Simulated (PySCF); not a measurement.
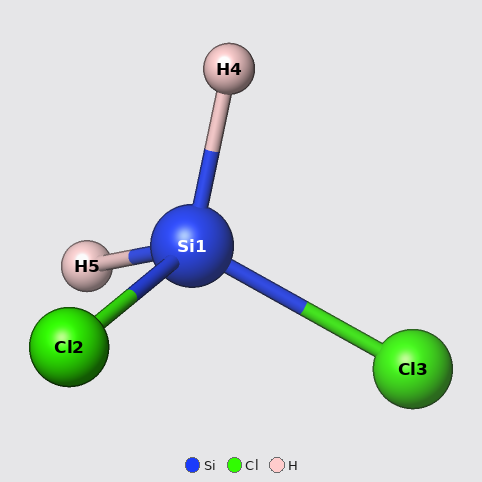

Computed geometry: PBE0-D3(BJ)/def2-SVP optimisation. No frequency run is at hand to confirm it as a minimum. Method: B3LYP/pcJ-1 indirect spin-spin coupling, non-relativistic, gas phase (PySCF 2.14.0). Isotopes: 1H, 29Si.

Give the spin–spin coupling constants of these pairs, with the number of bonds between them: Si1/H4, Si1/H5, H4/H5.

```csv
pair,bonds apart,J (Hz)
"Si1, H4",1,−305.1
"Si1, H5",1,−305.0
"H4, H5",2,31.6
```

Cost: the B3LYP/pcJ-1 indirect spin-spin coupling run behind this (5 atoms in its input) took 5.8 s (wall time) on one thread (processor not recorded).
